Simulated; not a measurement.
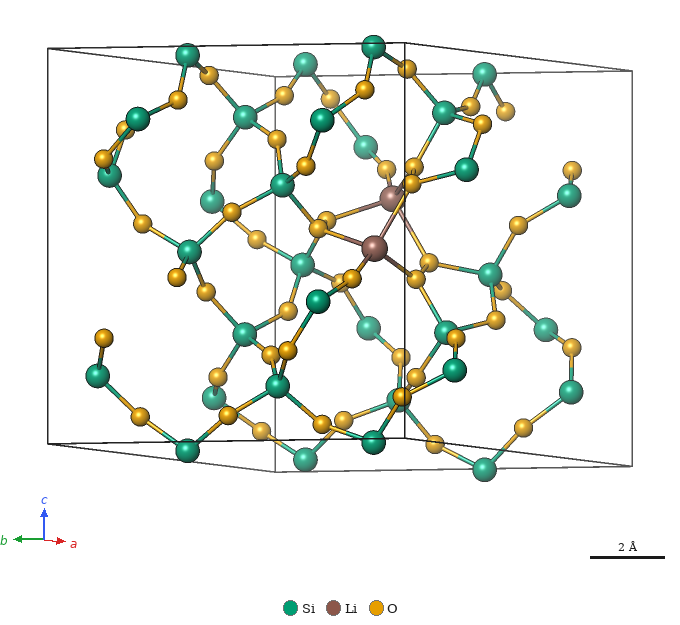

Figure 1. The input geometry (ball-and-stick view of the cell of the calculation, seen at an oblique angle). An atom can appear more than once, as a periodic image.

## Run report: Li2Si22O48, single-point calculation (part 1 of 2)

Li2Si22O48 (defect cell, 72 atoms in the cell), computed with DFT, HSE06, PAW, plane waves (unnamed code).

**Input**
```yaml
crystal:
  lattice:
    - [9.901639, 0.000000, 0.000000]
    - [-4.950819, 8.575071, 0.000000]
    - [0.000000, 0.000000, 10.885880]
  atoms:
    - { symbol: Si, position: [0.197522, 0.985666, 0.185687] }
    - { symbol: Si, position: [0.259397, 0.991914, 0.697283] }
    - { symbol: Si, position: [0.218980, 0.495229, 0.154468] }
    - { symbol: Si, position: [0.296826, 0.531449, 0.668519] }
    - { symbol: Si, position: [0.766398, 0.022626, 0.171318] }
    - { symbol: Si, position: [0.732295, 0.006121, 0.665458] }
    - { symbol: Si, position: [0.752919, 0.496975, 0.156831] }
    - { symbol: Si, position: [0.018108, 0.253745, 0.350243] }
    - { symbol: Si, position: [0.030415, 0.249645, 0.809736] }
    - { symbol: Si, position: [0.968762, 0.718820, 0.357384] }
    - { symbol: Si, position: [0.981597, 0.735137, 0.816400] }
    - { symbol: Si, position: [0.520462, 0.214697, 0.307250] }
    - { symbol: Si, position: [0.478559, 0.193857, 0.859561] }
    - { symbol: Si, position: [0.491307, 0.761087, 0.308158] }
    - { symbol: Si, position: [0.508282, 0.770641, 0.859012] }
    - { symbol: Si, position: [0.245602, 0.243443, 0.010068] }
    - { symbol: Si, position: [0.233115, 0.756614, 0.995612] }
    - { symbol: Si, position: [0.266573, 0.772613, 0.501155] }
    - { symbol: Si, position: [0.801652, 0.287410, 0.981346] }
    - { symbol: Si, position: [0.740061, 0.232443, 0.469228] }
    - { symbol: Si, position: [0.780419, 0.775668, 0.012350] }
    - { symbol: Si, position: [0.702858, 0.734247, 0.498871] }
    - { symbol: Li, position: [0.680302, 0.467157, 0.660719] }
    - { symbol: Li, position: [0.319249, 0.287690, 0.506477] }
    - { symbol: O, position: [0.169095, 0.114667, 0.118154] }
    - { symbol: O, position: [0.323147, 0.185881, 0.669132] }
    - { symbol: O, position: [0.166009, 0.600022, 0.077763] }
    - { symbol: O, position: [0.243333, 0.639000, 0.597906] }
    - { symbol: O, position: [0.760683, 0.152350, 0.082358] }
    - { symbol: O, position: [0.690433, 0.121610, 0.589024] }
    - { symbol: O, position: [0.715037, 0.626663, 0.104865] }
    - { symbol: O, position: [0.583232, 0.590204, 0.600328] }
    - { symbol: O, position: [0.347275, 0.077609, 0.278468] }
    - { symbol: O, position: [0.363253, 0.013516, 0.820174] }
    - { symbol: O, position: [0.361385, 0.604550, 0.244307] }
    - { symbol: O, position: [0.390863, 0.606691, 0.792342] }
    - { symbol: O, position: [0.874491, 0.089571, 0.292262] }
    - { symbol: O, position: [0.891821, 0.099537, 0.741952] }
    - { symbol: O, position: [0.868698, 0.564364, 0.274168] }
    - { symbol: O, position: [0.848046, 0.591562, 0.748373] }
    - { symbol: O, position: [0.519433, 0.299110, 0.443129] }
    - { symbol: O, position: [0.408566, 0.253534, 0.966273] }
    - { symbol: O, position: [0.413088, 0.819402, 0.411185] }
    - { symbol: O, position: [0.413067, 0.811096, 0.958443] }
    - { symbol: O, position: [0.922943, 0.314636, 0.443266] }
    - { symbol: O, position: [0.952797, 0.325018, 0.898503] }
    - { symbol: O, position: [0.856441, 0.725079, 0.464201] }
    - { symbol: O, position: [0.929103, 0.800653, 0.935523] }
    - { symbol: O, position: [0.152314, 0.244223, 0.417726] }
    - { symbol: O, position: [0.128991, 0.193542, 0.893088] }
    - { symbol: O, position: [0.107197, 0.706023, 0.424284] }
    - { symbol: O, position: [0.125089, 0.714402, 0.874527] }
    - { symbol: O, position: [0.636599, 0.150427, 0.346142] }
    - { symbol: O, position: [0.652008, 0.230750, 0.888474] }
    - { symbol: O, position: [0.608730, 0.714560, 0.374870] }
    - { symbol: O, position: [0.638658, 0.744560, 0.922536] }
    - { symbol: O, position: [0.069972, 0.371771, 0.231205] }
    - { symbol: O, position: [0.143978, 0.368244, 0.703485] }
    - { symbol: O, position: [0.046683, 0.871730, 0.268608] }
    - { symbol: O, position: [0.076825, 0.891827, 0.724215] }
    - { symbol: O, position: [0.589795, 0.344024, 0.200269] }
    - { symbol: O, position: [0.479303, 0.279177, 0.723648] }
    - { symbol: O, position: [0.586687, 0.896948, 0.208905] }
    - { symbol: O, position: [0.586165, 0.906931, 0.755836] }
    - { symbol: O, position: [0.283155, 0.411357, 0.061037] }
    - { symbol: O, position: [0.416668, 0.507402, 0.567086] }
    - { symbol: O, position: [0.238002, 0.892308, 0.083706] }
    - { symbol: O, position: [0.307973, 0.930124, 0.577242] }
    - { symbol: O, position: [0.830472, 0.444472, 0.049727] }
    - { symbol: O, position: [0.676335, 0.362710, 0.496999] }
    - { symbol: O, position: [0.834072, 0.932891, 0.090071] }
    - { symbol: O, position: [0.755375, 0.895298, 0.569138] }
  symmetry: { detect: false }
kpoints:
  mp_grid: { grid: [1, 1, 1], shift: [0.25, 0.25, 0.25] }
hamiltonian:
  xc: hse06
scf:
  occupations: { method: fermi_dirac, width: 0.01 }
output:
  forces: true
  eigenvalues: true
  populations: true
  eigenstates: { kpoints: [[0.25, 0.25, 0.25]], e_range: [-6.0, 6.0], localisation: true }
```

Launched with:
```bash
dft run in.yaml --threads 4 --pin off --max-ram 58900MiB --runs-dir r --events-out ev --progress --plain --backend cuda --devices 0, --max-vram 37GiB
```

**What the program printed**
```
Pseudopotentials: kind: paw
Functional definition: HSE06
  parameter a = 0.25
  parameter omega = 0.11/bohr
  exchange = pbe_x - a*pbe_x_sr(omega) + a*exact_x_sr(omega)
  correlation = pbe_c
Crystal: 72 atoms, lattice volume = 924.290 Å³
Basis set: ecut = 420 eV, 18049 PW (Γ), exchange–correlation on 144×144×150 points (8 copies of the dense FFT grid, shifted against one another)
Bands: 263, of which v1, the nominal top of the filled ones, is band 191 counted from 1 (190 counted from 0)
Symmetry: 1 space group operations
k-points: 1
Non-local potential: Si, projectors of the file, l = 0: 2, l = 1: 2, l = 2: 2
Non-local potential: Li, projectors of the file, l = 0: 3, l = 1: 2, l = 2: 1
Non-local potential: O, projectors of the file, l = 0: 2, l = 1: 2, l = 2: 1
PAW form: soft (Blöchl's): semilocal exchange-correlation on the pseudo side does not see the compensation charge
PAW frozen core: Si, regenerated for the run's functional, and the local potential with it (the file was generated under x = pbe(κ = 0.804, μ = 0.2195149727645171), c = pbe(β = 0.06672455060314922))
PAW frozen core: O, regenerated for the run's functional, and the local potential with it (the file was generated under x = pbe(κ = 0.804, μ = 0.2195149727645171), c = pbe(β = 0.06672455060314922))
PAW one-centre angular grid: Si, 110 points (default); XC on 64 Gauss nodes
PAW one-centre angular grid: Li, 110 points (default); XC on 96 Gauss nodes
PAW one-centre angular grid: O, 110 points (default); XC on 96 Gauss nodes
Initial density: superposition of atomic densities (neutral atoms: chi_scale 0, normalization atom), corrected by the library's trained network
Initial wavefunctions: pseudopotential atomic-orbital guess
Functional: x = pbe(κ = 0.804, μ = 0.2195149727645171), c = pbe(β = 0.06672455060314922), warm-up for x = pbe(κ = 0.804, μ = 0.2195149727645171) + 0.25 (exact − pbe) at short range (hse, ω = 0.20786987370883472 Å⁻¹), c = pbe(β = 0.06672455060314922); HSE06 as pw.x's `hse` composes it (authors' and Libxc's form: `xc: wpbeh`)
SCF iter   1: F=—  HF=-41697.478348 eV  |F-HF|=—  |Δ(HF+E_count)|=         —  Δρ=3.37e-3  dr2=2.14e-1  ethr=1.77e-3  ⟨swp⟩=14.0  Hψ=1532  notcnv=0
preconditioner: auto → none  [insulator: Δε(μ)=3.355 eV  Ē_g=16.498 eV  σ=0.010 eV  W_gap=1.00  n_scr=212 (ndim 8)  ℏωp=23.7 eV  f_vac=0.138  D(μ)=0.00/eV (n_scr^D=0)]
SCF iter   2: F=—  HF=-41697.443363 eV  |F-HF|=—  |Δ(HF+E_count)|=   3.50e-2  Δρ=2.87e-3  dr2=5.60e-2  ethr=5.59e-5  ⟨swp⟩=10.0  Hψ=942  notcnv=0  defer=14
iter 3 solved again at ethr=1.10e-6 eV; its pass at ethr=1.46e-5 eV (dr2=4.19e-3 eV) is discarded
SCF iter   3: F=—  HF=-41697.432966 eV  |F-HF|=—  |Δ(HF+E_count)|=   1.04e-2  Δρ=9.01e-4  dr2=4.21e-3  ethr=1.10e-6  ⟨swp⟩=6.0  Hψ=1338  notcnv=0  defer=10
SCF iter   4: F=—  HF=-41697.434977 eV  |F-HF|=—  |Δ(HF+E_count)|=   2.01e-3  Δρ=4.78e-4  dr2=1.39e-3  ethr=1.10e-6  ⟨swp⟩=7.0  Hψ=693  notcnv=0  defer=6
SCF iter   5: F=-41697.435184 eV  HF=-41697.435187 eV  |F-HF|=3.15e-6  |Δ(HF+E_count)|=   2.10e-4  Δρ=1.43e-4  dr2=1.05e-4  ethr=3.64e-7  ⟨swp⟩=7.0  Hψ=589  notcnv=0  defer=6
SCF 1 stopped early in 5 iterations: F = -41697.435184 eV  dr2 = 1.05e-4
  greatest PAW one-centre occupation: 1.000 electrons in one spin orbital (limit 2), on the Li atom at site 23 (counted from 0), in its partial waves of l = 0
Initial density: handed on by an earlier stage of this run
Initial wavefunctions: those handed on with the density
Functional: x = pbe(κ = 0.804, μ = 0.2195149727645171) + 0.25 (exact − pbe) at short range (hse, ω = 0.20786987370883472 Å⁻¹), c = pbe(β = 0.06672455060314922); HSE06 as pw.x's `hse` composes it (authors' and Libxc's form: `xc: wpbeh`)
Exchange kernel: α = 0.2500, screened, ω = 0.2079 Å⁻¹, Wigner–Seitz truncation, v(0) = 895.0449 eV·Å³, q-mesh 1×1×1, nearest image of the exchange supercell L = 9.90 Å, pair-density grid 45×45×54, without the augmentation charges, whose exchange is taken in its separable form (sized by the pseudopotential files, 60×60×75 at the most)
Frozen-core exchange: fock
SCF iter   1: F=—  HF=-41703.516161 eV  |F-HF|=—  |Δ(HF+E_count)|=         —  Δρ=7.15e-3  dr2=3.58e-1  ethr=2.75e-7  ⟨swp⟩=18.0  Hψ=1596  notcnv=0
preconditioner: auto → none  [insulator: Δε(μ)=5.145 eV  Ē_g=19.030 eV  σ=0.010 eV  W_gap=1.00  n_scr=212 (ndim 8)  ℏωp=23.7 eV  f_vac=0.135  D(μ)=0.00/eV (n_scr^D=0)]
SCF iter   2: F=—  HF=-41703.401416 eV  |F-HF|=—  |Δ(HF+E_count)|=   1.15e-1  Δρ=4.00e-3  dr2=6.08e-2  ethr=2.75e-7  ⟨swp⟩=6.0  Hψ=1221  notcnv=0
SCF iter   3: F=—  HF=-41703.517978 eV  |F-HF|=—  |Δ(HF+E_count)|=   1.17e-1  Δρ=1.84e-3  dr2=2.48e-2  ethr=2.75e-7  ⟨swp⟩=7.0  Hψ=1131  notcnv=0
SCF iter   4: F=—  HF=-41703.510015 eV  |F-HF|=—  |Δ(HF+E_count)|=   7.96e-3  Δρ=2.68e-4  dr2=7.42e-4  ethr=2.75e-7  ⟨swp⟩=5.0  Hψ=926  notcnv=0
SCF iter   5: F=—  HF=-41703.511918 eV  |F-HF|=—  |Δ(HF+E_count)|=   1.90e-3  Δρ=3.24e-4  dr2=8.73e-4  ethr=1.26e-7  ⟨swp⟩=8.0  Hψ=787  notcnv=0  defer=4
SCF iter   6: F=—  HF=-41703.511714 eV  |F-HF|=—  |Δ(HF+E_count)|=   2.04e-4  Δρ=1.29e-4  dr2=1.55e-4  ethr=1.26e-7  ⟨swp⟩=5.0  Hψ=567  notcnv=0
SCF iter   7: F=-41703.511670 eV  HF=-41703.511674 eV  |F-HF|=3.75e-6  |Δ(HF+E_count)|=   4.00e-5  Δρ=2.61e-5  dr2=2.31e-5  ethr=3.57e-8  ⟨swp⟩=4.0  Hψ=476  notcnv=0
SCF 2 stopped early in 7 iterations: F = -41703.511670 eV  dr2 = 2.31e-5
  Residual-converged pass: ⟨swp⟩=4.0  Hψ=753  notcnv=0  max |occ|·‖R‖ = 4.2e-6 eV (tolerance 6.7e-6 eV)  dr2=2.36e-5  dr2_onsite=2.81e-7  max |Δocc| = 0.0e0
  greatest PAW one-centre occupation: 0.999 electrons in one spin orbital (limit 2), on the Li atom at site 23 (counted from 0), in its partial waves of l = 0
hybrid outer 1: dexx = +1.390e-1 eV, tail = 1.33e-4 eV
SCF iter   1: F=—  HF=-41703.510198 eV  |F-HF|=—  |Δ(HF+E_count)|=         —  Δρ=3.42e-5  dr2=7.51e-6  ethr=1.74e-7  ⟨swp⟩=17.0  Hψ=861  notcnv=0
preconditioner: auto → none  [insulator: Δε(μ)=4.973 eV  Ē_g=19.007 eV  σ=0.010 eV  W_gap=1.00  n_scr=212 (ndim 8)  ℏωp=23.7 eV  f_vac=0.146  D(μ)=0.00/eV (n_scr^D=0)]
SCF iter   2: F=—  HF=-41703.510197 eV  |F-HF|=—  |Δ(HF+E_count)|=   1.22e-6  Δρ=1.09e-5  dr2=4.48e-7  ethr=1.65e-9  ⟨swp⟩=4.0  Hψ=529  notcnv=0
SCF iter   3: F=—  HF=-41703.510199 eV  |F-HF|=—  |Δ(HF+E_count)|=   1.73e-6  Δρ=8.63e-6  dr2=3.82e-7  ethr=6.83e-11  ⟨swp⟩=7.0  Hψ=905  notcnv=0  defer=9
SCF iter   4: F=-41703.510199 eV  HF=-41703.510199 eV  |F-HF|=2.26e-9  |Δ(HF+E_count)|=   6.79e-8  Δρ=1.30e-6  dr2=7.66e-9  ethr=6.83e-11  ⟨swp⟩=7.0  Hψ=570  notcnv=0  defer=1
SCF 3 converged in 4 iterations: F = -41703.510199 eV  dr2 = 7.66e-9
  Residual-converged pass: ⟨swp⟩=3.0  Hψ=599  notcnv=0  max |occ|·‖R‖ = 2.2e-6 eV (tolerance 2.7e-6 eV)  dr2=8.37e-9  dr2_onsite=5.32e-10  max |Δocc| = 0.0e0
```

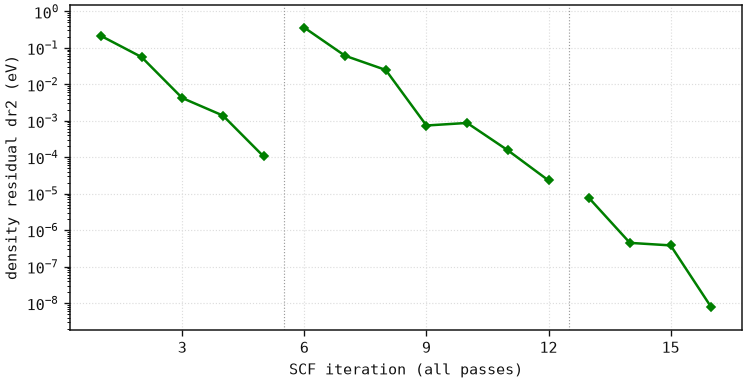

Figure 2. Convergence of the self-consistent field: density residual dr2 against the SCF iteration. The run starts with a semilocal functional; after that each stretch between dotted lines is one SCF of the hybrid functional between two exact rebuilds of the exchange operator by the outer loop. Early passes are stopped at a loose threshold. The passes take 5, 7 and 4 iterations.

```
hybrid outer 2: dexx = +1.754e-6 eV, tail = 3.46e-8 eV, Δε = 7.92e-4 eV (about 1.31e-5 eV left of the loop's levels), ΔF = 5.64e-3 eV/Å (tail 3.87e-4)
NSCF: frozen V_eff on 1 k-points
hybrid SCF converged: 2 outer / 11 inner (+5 warm-up), last move |dexx| = 1.75e-6 eV, tail = 3.46e-8 eV
Stability not checked: this state was not tested for a lower state beside it, because the functional holds exact exchange (a hybrid, or Hartree-Fock), whose exchange loop this test does not read (fock_operator; see scf.lower_state_search)
Free energy (F): -41703.510199 eV
Harris-Foulkes:  -41703.510199 eV  (|F-HF|=2.26e-9)
Internal energy: -41703.510199 eV  (E = F + TS)
E sigma→0 (E₀):  -41703.510199 eV
Fermi energy:    4.668837 eV
```

Run time: the HSE06 single point behind this (72 atoms in its input) took 19 s (wall time) on one NVIDIA H100 GPU, with 4 threads of AMD EPYC 7R13. The host was shared, so the time is rough. The unnamed code was a development build.
